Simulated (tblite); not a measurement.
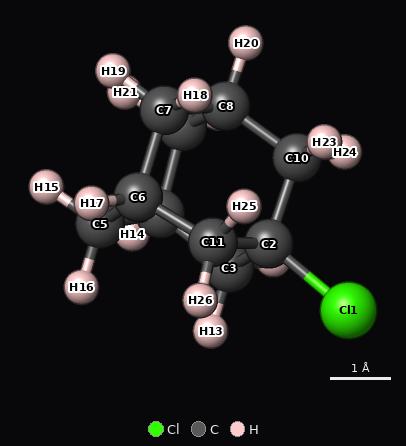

*The input geometry (ball-and-stick view, seen at a tilt; atoms are numbered from 1 in the order of the input).*

# Geometry relaxation, with input and output: C$_{10}$H$_{15}$Cl

System: C$_{10}$H$_{15}$Cl.
Method: GFN2-xTB geometry optimisation, gas phase (tblite 0.8.0).

Log
```
step      E/eV     max force
  0    -916.20512    1.799
  1    -916.40460    0.646
  2    -916.45124    0.539
  3    -916.52174    0.418
  4    -916.55963    0.355
  5    -916.59553    0.380
  6    -916.62498    0.368
  7    -916.65239    0.422
  8    -916.67580    0.385
  9    -916.70049    0.334
 10    -916.72456    0.306
 11    -916.74586    0.302
 12    -916.76391    0.319
 13    -916.77615    0.195
 14    -916.78231    0.123
 15    -916.78535    0.108
 16    -916.78744    0.087
 17    -916.78940    0.096
 18    -916.79099    0.081
 19    -916.79203    0.080
 20    -916.79279    0.071
 21    -916.79358    0.066
 22    -916.79445    0.075
 23    -916.79535    0.068
 24    -916.79621    0.080
 25    -916.79701    0.076
 26    -916.79773    0.062
 27    -916.79829    0.047
 28    -916.79865    0.033
 29    -916.79887    0.035
 30    -916.79903    0.033
 31    -916.79914    0.019
 32    -916.79920    0.014
 33    -916.79923    0.014
 34    -916.79925    0.014
 35    -916.79926    0.010
 36    -916.79928    0.009
```

Trajectory as extended XYZ (Å, eV, eV/Å), 4 of the 37 frames kept, from step=0 to step=36
```
26
Properties=species:S:1:pos:R:3:forces:R:3 step=0 energy=-916.20512
Cl    2.0041    1.3314   -2.2290    0.1720   0.1770  -0.4600
C     0.9008    0.6122   -1.0459    0.1610  -0.7240   0.2840
C     1.6825   -0.3884   -0.2150    0.9590  -0.7930  -0.8630
C     0.7945   -1.0112    0.8190    0.6620  -0.6090   1.5580
C     0.3178    0.1077    1.7316    0.5190  -0.5700   0.8800
C    -0.5004    1.0793    0.9186   -0.6290   0.6670   1.1060
C    -1.6833    0.3638    0.2890   -0.0730   0.1770   0.1620
C    -1.1229   -0.7018   -0.6292   -1.3760  -1.1410  -0.1330
C    -0.4155   -1.7034    0.2559   -0.3660  -0.6480   0.2980
C    -0.2439   -0.1435   -1.7066    0.3140   0.8670  -1.2800
C     0.2447    1.6941   -0.2371   -0.2550   1.2560  -0.3150
H     2.0197   -1.2170   -0.8817    0.0350   0.5820   0.1480
H     2.5855    0.0392    0.2482   -0.3450   0.0610  -0.1470
H     1.4072   -1.7402    1.4225   -0.4420   0.4680  -0.4080
H    -0.3007   -0.3242    2.5478    0.2840   0.3500  -0.3290
H     1.2229    0.5471    2.1931   -0.5610   0.2040  -0.1360
H    -0.8577    1.8622    1.6288    0.0790  -0.1610  -0.5320
H    -2.1994    1.0952   -0.3370   -0.5640  -0.1290   0.3970
H    -2.3233   -0.1089    1.0618    0.0850   0.4740  -0.5650
H    -1.9870   -1.2004   -1.1079    0.1750   0.0110  -0.0230
H    -1.1012   -1.9184    1.1215    0.5890  -0.3290  -0.8370
H    -0.1573   -2.6355   -0.2790   -0.1310   0.3760   0.2440
H    -0.8008    0.6260   -2.2849    0.0430  -0.6090   0.0010
H     0.1143   -0.9009   -2.4290   -0.1390   0.1800   0.4790
H    -0.5218    2.1438   -0.9123    0.5510   0.1930   0.4350
H     0.9000    2.5144    0.0702    0.2550  -0.3320   0.0340
26
Properties=species:S:1:pos:R:3:forces:R:3 step=12 energy=-916.76391
Cl    1.9334    1.2976   -2.3197   -0.0620  -0.0210   0.0070
C     0.8624    0.5813   -1.0465    0.0050   0.1100  -0.1370
C     1.6893   -0.4032   -0.2329   -0.0080   0.1200  -0.1220
C     0.7937   -0.9974    0.8535    0.0660  -0.0090  -0.0180
C     0.3005    0.1322    1.7474   -0.0730   0.1200   0.0300
C    -0.5454    1.0985    0.9232   -0.0080   0.1350  -0.0790
C    -1.7323    0.3723    0.2894    0.1200  -0.0380  -0.1010
C    -1.1893   -0.7369   -0.6204   -0.0760   0.0420  -0.1200
C    -0.3984   -1.7245    0.2363   -0.0320   0.1110  -0.1290
C    -0.2824   -0.1583   -1.7177   -0.0530  -0.0080   0.0550
C     0.3107    1.7139   -0.1906    0.0870  -0.0360  -0.0360
H     2.0764   -1.1722   -0.9009   -0.0390  -0.1530   0.0010
H     2.5539    0.0978    0.2051   -0.0460   0.0620   0.1060
H     1.3704   -1.7098    1.4364    0.1970  -0.1430   0.2060
H    -0.2753   -0.2692    2.5774   -0.1920  -0.0830   0.0660
H     1.1352    0.6797    2.1810    0.1910  -0.0040   0.0000
H    -0.9094    1.9027    1.5648   -0.0620   0.0830   0.0990
H    -2.3375    1.0906   -0.2759    0.0620  -0.1680   0.0190
H    -2.3644   -0.0691    1.0681    0.0630   0.0700  -0.1080
H    -2.0143   -1.2567   -1.1124   -0.1410  -0.0450   0.0320
H    -1.0472   -2.1185    1.0224    0.0740  -0.0230   0.0000
H    -0.0547   -2.5641   -0.3712    0.0120   0.0150  -0.0090
H    -0.8469    0.5170   -2.3658    0.0080  -0.0060   0.0700
H     0.1187   -0.9622   -2.3414   -0.0780   0.0070   0.0370
H    -0.3074    2.3747   -0.8086    0.1110  -0.0520   0.0580
H     1.1391    2.3063    0.2120   -0.1260  -0.0870   0.0720
26
Properties=species:S:1:pos:R:3:forces:R:3 step=24 energy=-916.79621
Cl    1.8950    1.2865   -2.3529    0.0180  -0.0100  -0.0120
C     0.8534    0.5778   -1.0597    0.0000  -0.0260  -0.0080
C     1.6860   -0.3959   -0.2375    0.0130   0.0000   0.0160
C     0.7975   -0.9889    0.8602    0.0160   0.0150   0.0130
C     0.2841    0.1413    1.7516    0.0170  -0.0120   0.0340
C    -0.5463    1.1126    0.9136    0.0200  -0.0060   0.0280
C    -1.7216    0.3716    0.2789   -0.0080   0.0210   0.0060
C    -1.1951   -0.7458   -0.6180    0.0030  -0.0250   0.0160
C    -0.3816   -1.7258    0.2255    0.0360  -0.0150   0.0230
C    -0.3042   -0.1602   -1.7164   -0.0180  -0.0090  -0.0210
C     0.3350    1.7115   -0.1849   -0.0030  -0.0230  -0.0090
H     2.0773   -1.1909   -0.8760   -0.0230   0.0250  -0.0190
H     2.5360    0.1257    0.2061    0.0110   0.0080   0.0150
H     1.3909   -1.6880    1.4603   -0.0190   0.0030  -0.0150
H    -0.3195   -0.2622    2.5668   -0.0440  -0.0400  -0.0260
H     1.1313    0.6630    2.2014    0.0020   0.0420  -0.0030
H    -0.9223    1.9188    1.5518   -0.0010   0.0140   0.0040
H    -2.3278    1.0648   -0.3059   -0.0110   0.0390  -0.0270
H    -2.3593   -0.0525    1.0572    0.0020   0.0060   0.0170
H    -2.0393   -1.2682   -1.0790    0.0010  -0.0240  -0.0270
H    -1.0113   -2.1570    1.0066   -0.0050   0.0050  -0.0010
H    -0.0167   -2.5445   -0.3979    0.0080  -0.0040  -0.0150
H    -0.8722    0.5197   -2.3526   -0.0440   0.0590   0.0310
H     0.0784   -0.9602   -2.3530    0.0290  -0.0200   0.0030
H    -0.2400    2.4134   -0.7923    0.0000  -0.0010   0.0020
H     1.1714    2.2559    0.2594   -0.0010  -0.0200  -0.0250
26
Properties=species:S:1:pos:R:3:forces:R:3 step=36 energy=-916.79928
Cl    1.8943    1.2737   -2.3610    0.0030  -0.0030  -0.0020
C     0.8522    0.5733   -1.0625    0.0000   0.0020  -0.0010
C     1.6878   -0.3943   -0.2365    0.0000   0.0010  -0.0010
C     0.8026   -0.9861    0.8635   -0.0030  -0.0010   0.0010
C     0.2789    0.1390    1.7552   -0.0020   0.0030   0.0010
C    -0.5433    1.1130    0.9124   -0.0070   0.0000  -0.0010
C    -1.7206    0.3743    0.2768   -0.0040  -0.0030   0.0000
C    -1.1936   -0.7510   -0.6128   -0.0010   0.0050  -0.0050
C    -0.3728   -1.7277    0.2284   -0.0070   0.0020  -0.0050
C    -0.3117   -0.1584   -1.7150    0.0030   0.0010  -0.0040
C     0.3395    1.7080   -0.1877   -0.0030   0.0000   0.0020
H     2.0772   -1.1884   -0.8767    0.0030   0.0010   0.0020
H     2.5365    0.1318    0.2049    0.0060  -0.0020  -0.0040
H     1.3957   -1.6843    1.4635    0.0050   0.0000   0.0010
H    -0.3408   -0.2764    2.5527   -0.0010  -0.0030  -0.0020
H     1.1153    0.6646    2.2207    0.0020   0.0000   0.0030
H    -0.9181    1.9228    1.5476    0.0010   0.0000   0.0010
H    -2.3190    1.0689   -0.3168    0.0000  -0.0020   0.0020
H    -2.3633   -0.0398    1.0565   -0.0010   0.0010   0.0030
H    -2.0347   -1.2797   -1.0741    0.0020   0.0010   0.0050
H    -1.0016   -2.1640    1.0074    0.0040  -0.0010   0.0020
H    -0.0040   -2.5415   -0.3996   -0.0010   0.0000   0.0010
H    -0.8896    0.5355   -2.3289    0.0020  -0.0010   0.0000
H     0.0654   -0.9504   -2.3652   -0.0010  -0.0030   0.0000
H    -0.2345    2.4132   -0.7922    0.0050   0.0000   0.0010
H     1.1811    2.2466    0.2526   -0.0030   0.0020  -0.0010
```

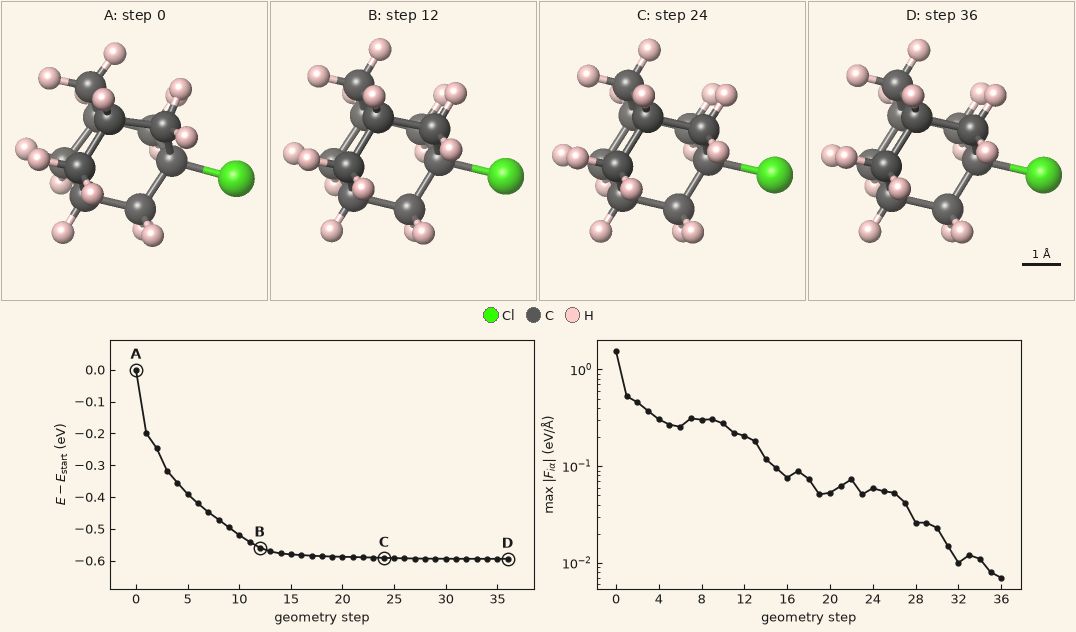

*Frames of the relaxation (ball-and-stick view, seen at a tilt) above the curves, on which the letters mark them (steps are counted from 0).*

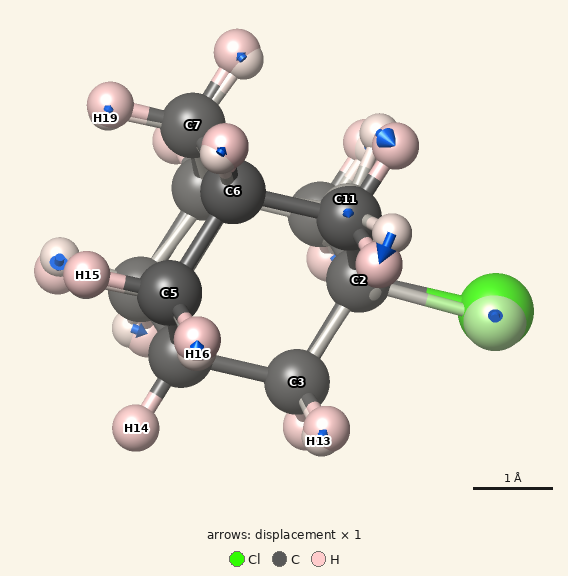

*Start (faint) and end (solid) with the displacements as blue arrows, at true length (ball-and-stick view, seen at a tilt). The two geometries are laid on each other by the best rigid fit.*

After 36 geometry steps the energy has fallen by 0.594 eV. The largest force component goes from 1.6 to 0.007 eV/Å. H26 moves most after the best rigid fit: 0.43 Å. Largest moves by element: H 0.43 Å, Cl 0.18 Å, C 0.11 Å. Among the contacts that change: Cl1–C2 1.770 → 1.806 Å, C9–H21 1.125 → 1.092 Å, C3–C4 1.499 → 1.531 Å, C4–H14 1.127 → 1.095 Å. Among the angles that change: H18–C7–H19 114.3° → 107.9°, C2–C11–H26 115.5° → 109.9°, C10–C2–C11 105.2° → 110.3°. (Atoms are counted from 1 in the order of the input.)

The run was set up as follows.

Input
```
{"job": {"kind": "relax", "xc": "GFN2-xTB", "basis": "xTB"}, "charge": 0, "multiplicity": 1}
Cl     2.004100     1.331400    -2.229000
C      0.900800     0.612200    -1.045900
C      1.682500    -0.388400    -0.215000
C      0.794500    -1.011200     0.819000
C      0.317800     0.107700     1.731600
C     -0.500400     1.079300     0.918600
C     -1.683300     0.363800     0.289000
C     -1.122900    -0.701800    -0.629200
C     -0.415500    -1.703400     0.255900
C     -0.243900    -0.143500    -1.706600
C      0.244700     1.694100    -0.237100
H      2.019700    -1.217000    -0.881700
H      2.585500     0.039200     0.248200
H      1.407200    -1.740200     1.422500
H     -0.300700    -0.324200     2.547800
H      1.222900     0.547100     2.193100
H     -0.857700     1.862200     1.628800
H     -2.199400     1.095200    -0.337000
H     -2.323300    -0.108900     1.061800
H     -1.987000    -1.200400    -1.107900
H     -1.101200    -1.918400     1.121500
H     -0.157300    -2.635500    -0.279000
H     -0.800800     0.626000    -2.284900
H      0.114300    -0.900900    -2.429000
H     -0.521800     2.143800    -0.912300
H      0.900000     2.514400     0.070200
```

The first line tells a small driver script what to run in tblite; the rest is the geometry in Å.

Launched with:
```bash
OMP_NUM_THREADS=2 python <driver script> task.json out
```

Results in brief

| quantity | value |
| --- | --- |
| outcome | converged |
| total energy | −916.7993 eV |
| hardware | 2 CPU threads, shared host |
| wall time | 1.3 s (CPU time 2.4 s) |
| peak memory | 0.18 GiB |

Hardware used: 2 threads of Intel Xeon at 2.5 GHz. The machine was shared with other jobs.
